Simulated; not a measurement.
## Single-point calculation, with input and output: MgO₂

System: MgO₂ (I4/mcm, 6 atoms in the cell).
Method: DFT r2SCAN, scalar-relativistic, plane waves, PAW, no spin polarisation.

The structure was built on a prototype by a generator; it need not be a known phase. Figures and captions count atoms from 1; the log counts them from 0 in places.

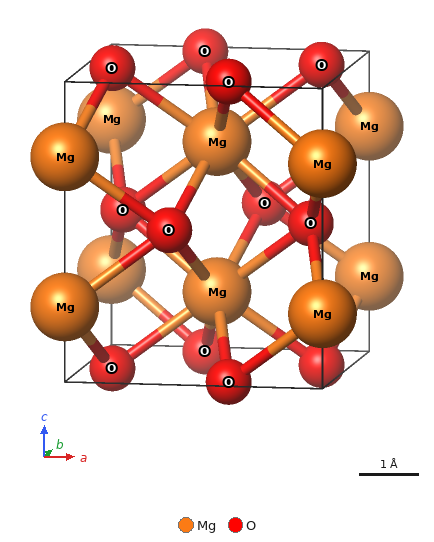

Figure 1. The structure (ball-and-stick view of the cell 2 times as large as that of the calculation, set on its symmetry axes, seen slightly off an axis). Near neighbours in the crystal (not all of them lie inside the picture): Mg has 8 O at 2.21 Å; O has 4 Mg at 2.21 Å and 1 O at 1.46 Å.

### Summary

- outcome: converged
- space group (tolerance 0.01 Å): I4/mcm (140)
- electrons treated: 44
- free energy: −6126.4463 eV
- Fermi energy: 11.106 eV
- gap on the k-point mesh: 3.98 eV
- pressure: −0.65 GPa
- largest force (length of the vector): 0.850 eV/Å
- hardware: 2 threads of Arm Neoverse V1, 24 GiB of memory available, shared host
- wall time: 3.5 s (CPU time 6.4 s)
- peak memory: 0.41 GiB

### Input file
```yaml
crystal:
  lattice:
    - [-2.23583643, 2.23583643, 2.589911]
    - [2.23583643, -2.23583643, 2.589911]
    - [2.23583643, 2.23583643, -2.589911]
  atoms:
    - { symbol: Mg, position: [0.25, 0.25, 0.0] }
    - { symbol: Mg, position: [0.75, 0.75, 0.0] }
    - { symbol: O, position: [0.1151, 0.6151, 0.7302] }
    - { symbol: O, position: [0.6151, 0.8849, 0.5] }
    - { symbol: O, position: [0.8849, 0.3849, 0.2698] }
    - { symbol: O, position: [0.3849, 0.1151, 0.5] }
basis:
  ecutwfc: 500
kpoints:
  mp_grid: { grid: [6, 6, 6] }
hamiltonian:
  xc: r2scan
scf:
  occupations: { method: gaussian, width: 0.1 }
output:
  forces: true
  stress: true
  eigenvalues: true
```

Launched with:
```bash
dft run input.yaml --threads 2 --pin off --max-ram 5120MiB --backend cpu --events-out ev --progress --plain --runs-dir out
```

### What the program printed
```
Engine: dft, aarch64-unknown-linux-gnu
Pseudopotentials: kind: paw
Pseudopotential: Mg, paw, valence charge 10, recommended cutoff 500 eV (meta_gga), Mg.paw
Pseudopotential: O, paw, valence charge 6, recommended cutoff 500 eV (meta_gga), O.paw
Functional definition: r2SCAN
  parameter k0 = 0.174
  parameter k1 = 0.065
  parameter a1 = 4.9479
  exchange = r2scan_x(k0 = k0, k1 = k1, a1 = a1)
  correlation = r2scan_c
Crystal: 6 atoms, lattice volume = 51.787 Å³
Basis set: ecut = 500 eV, 1333 PW (Γ), exchange–correlation on 120×120×120 points (64 copies of the dense FFT grid, shifted against one another)
Bands: 28, of which v1, the nominal top of the filled ones, is band 22 counted from 1 (21 counted from 0)
Symmetry: 16 space group operations
Space group: I4/mcm (ITA 140), of the structure as read, at distance tolerance 3.7e-5 Å
k-points: 30 of 216
Non-local potential: Mg, projectors of the file, l = 0: 3, l = 1: 2, l = 2: 1
Non-local potential: O, projectors of the file, l = 0: 2, l = 1: 2, l = 2: 1
PAW form: soft (Blöchl's): semilocal exchange-correlation on the pseudo side does not see the compensation charge
PAW frozen core: Mg, regenerated for the run's functional (the file was generated under x = pbe(κ = 0.804, μ = 0.2195149727645171), c = pbe(β = 0.06672455060314922))
PAW frozen core: O, regenerated for the run's functional (the file was generated under x = pbe(κ = 0.804, μ = 0.2195149727645171), c = pbe(β = 0.06672455060314922))
PAW one-centre angular grid: Mg, 302 points (default); XC on 224 Gauss nodes
PAW one-centre angular grid: O, 302 points (default); XC on 160 Gauss nodes
Initial density: superposition of atomic densities (neutral atoms: chi_scale 0, normalization atom), corrected by the library's trained network
Initial wavefunctions: pseudopotential atomic-orbital guess
Functional: x = r2scan, c = r2scan; τ floored in thin density (d = 2e-4 eV/Å³)
SCF iter   1: F=—  HF=-6126.255118 eV  |F-HF|=—  |Δ(HF+E_count)|=         —  Δρ=1.20e-2  dr2=2.13e-2  dr2_τ=2.77e-1  ethr=1.77e-3  ⟨swp⟩=5.5  Hψ=3812  notcnv=0
preconditioner: auto → none  [insulator: Δε(μ)=3.916 eV  Ē_g=17.188 eV  σ=0.100 eV  W_gap=1.00  n_scr=14 (ndim 8)  ℏωp=27.3 eV  f_vac=0.000  D(μ)=0.00/eV (n_scr^D=0)  ε∞_Penn≈3.5]
SCF iter   2: F=—  HF=-6126.445273 eV  |F-HF|=—  |Δ(HF+E_count)|=   1.90e-1  Δρ=5.86e-3  dr2=7.27e-3  dr2_τ=6.04e-4  ethr=4.83e-5  ⟨swp⟩=2.0  Hψ=1873  notcnv=0  defer=47
SCF iter   3: F=—  HF=-6126.447106 eV  |F-HF|=—  |Δ(HF+E_count)|=   1.83e-3  Δρ=2.80e-3  dr2=2.53e-3  dr2_τ=3.46e-4  ethr=1.65e-5  ⟨swp⟩=2.0  Hψ=1185  notcnv=0  defer=17
automatic band count: iteration 3 solves 27 bands in place of 28: the levels show a gap, and the empty bands left out lie too high to hold charge; the band table lists the bands solved (type scf.n_extra_bands for more)
SCF iter   4: F=—  HF=-6126.446331 eV  |F-HF|=—  |Δ(HF+E_count)|=   7.75e-4  Δρ=4.09e-4  dr2=2.57e-5  dr2_τ=6.36e-6  ethr=5.75e-6  ⟨swp⟩=2.0  Hψ=1127  notcnv=0  defer=17
SCF iter   5: F=—  HF=-6126.446348 eV  |F-HF|=—  |Δ(HF+E_count)|=   1.68e-5  Δρ=8.12e-5  dr2=7.77e-7  dr2_τ=1.63e-7  ethr=5.84e-8  ⟨swp⟩=2.0  Hψ=1197  notcnv=0  defer=17
SCF iter   6: F=-6126.446349 eV  HF=-6126.446349 eV  |F-HF|=9.76e-10  |Δ(HF+E_count)|=   1.28e-6  Δρ=1.32e-5  dr2=4.03e-8  dr2_τ=7.87e-9  ethr=2.27e-10  ⟨swp⟩=7.9  Hψ=3706  notcnv=0
SCF 1 converged in 6 iterations: F = -6126.446349 eV  dr2 = 4.03e-8
  greatest PAW one-centre occupation: 1.000 electrons in one spin orbital (limit 2), on the Mg atom at site 1 (counted from 0), in its partial waves of l = 0
```

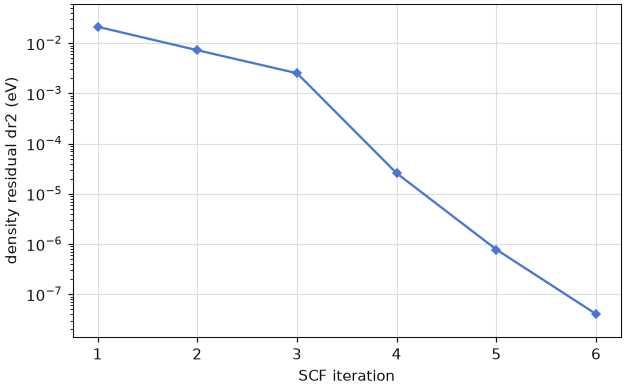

Figure 2. Convergence of the self-consistent field: density residual dr2 against the SCF iteration. The residual falls at every step.

```
SCF converged after 6 iterations
Free energy (F): -6126.446349 eV
Harris-Foulkes:  -6126.446349 eV  (|F-HF|=9.76e-10)
Internal energy: -6126.446349 eV  (E = F + TS)
E sigma→0 (E₀):  -6126.446349 eV
Fermi energy:    11.106473 eV
--- Per-component energies (eV) ---
  E_band       = -664.625345
  E_kinetic    = 859.956443
  E_local      = -3748.938344  (includes V_loc(G=0)·N_el)
  E_nonlocal   = 381.735010
  E_hartree    = 1273.797778
  E_xc         = -349.707392
  E_vxc        = -504.666958  (∫ρ·V_xc dr)
  E_paw        = -1231.350726  (= ΣΔE_a)
  E_vpaw       = -232.970696  (= ΣTr[D̂ρ^β])
  E_aug_tail   = 0.004168  (compensation charges beyond the density's cutoff)
  E_vtau       = 32.664260  (kinetic-family band-sum trace: ∫τ·v_τ [+ j·A + Jᵃ·Aᵃ] dr)
  E_ewald      = -3311.763106
  E_core_change = -0.180180  (= ΣΔE_core)
  E_smearing   = -0.000000  (= −TS)
  E_closure    = 0.000000  (closes the sum)
  Σ components = -6126.446349   (vs F -6126.446349, Δ=0.00e0)
--- Forces (eV/Å), atoms counted from 1 ---
  atom   1  Mg     0.00000000     0.00000000     0.00000000
  atom   2  Mg     0.00000000     0.00000000     0.00000000
  atom   3  O      0.60100803     0.60100803    -0.00000000
  atom   4  O     -0.60100803     0.60100803    -0.00000000
  atom   5  O     -0.60100803    -0.60100803     0.00000000
  atom   6  O      0.60100803    -0.60100803     0.00000000
  max |Σ_I F_I| component: 1.11e-16 eV/Å
--- Stress (GPa, compression-positive) ---
       -8.008072      -0.000000       0.000000
       -0.000000      -8.008072       0.000000
        0.000000      -0.000000      14.061777
  P = ⅓ Tr σ = -0.6515 GPa (-6.515 kbar)
--- Band table (eV; the first three rows and the last of 30) ---
  k-point 0: bands = ["-68.3204", "-68.3036", "-33.5527", "-33.4146", "-33.3951", "-33.3951", "-33.3942", "-33.3942", "-14.7975", "-13.0912", "-7.2412", "-7.2412", "1.5086", "2.0719", "3.0661", "3.3201", "3.3201", "5.2764", "5.3736", "6.6966", "6.6966", "8.7330", "14.5438", "14.5438", "15.1834", "20.1505", "20.4014"]
  k-point 1: bands = ["-68.3201", "-68.3038", "-33.5538", "-33.4142", "-33.4011", "-33.3948", "-33.3945", "-33.3897", "-14.6544", "-13.2145", "-7.3185", "-7.2641", "1.0511", "1.9348", "2.7704", "3.2171", "4.3617", "5.3195", "5.9422", "6.5788", "7.1477", "8.3467", "13.3470", "14.5172", "16.1582", "19.7497", "20.1197"]
  k-point 2: bands = ["-68.3196", "-68.3043", "-33.5560", "-33.4133", "-33.4132", "-33.3960", "-33.3934", "-33.3806", "-14.3369", "-13.4405", "-7.6537", "-7.3100", "1.3451", "2.0539", "2.3058", "3.2027", "4.4232", "5.4373", "6.3528", "7.0003", "7.5736", "7.8859", "13.2000", "14.4642", "16.9504", "19.2346", "19.4524"]
  k-point 29: bands = ["-68.3182", "-68.3056", "-33.5625", "-33.4153", "-33.4153", "-33.4113", "-33.3778", "-33.3778", "-13.9863", "-13.6482", "-7.5890", "-7.5890", "0.9539", "2.3204", "2.6603", "3.4334", "3.4334", "4.1089", "5.6673", "8.1727", "8.1727", "9.1188", "14.1249", "14.1249", "19.0400", "19.5010", "20.0205"]
```

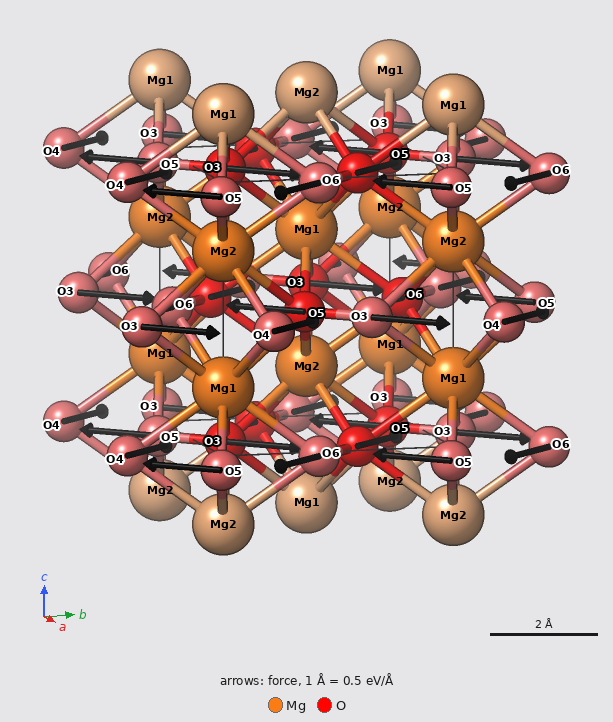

Figure 3. Forces on the atoms as black arrows (ball-and-stick view of the cell 2 times as large as that of the calculation, set on its symmetry axes, seen slightly off an axis; neighbours outside the cell are drawn fainter; atoms are numbered from 1 in the order of the input). The largest act on all 4 O atoms (0.85 eV/Å). The geometry is not a stationary point of this energy.
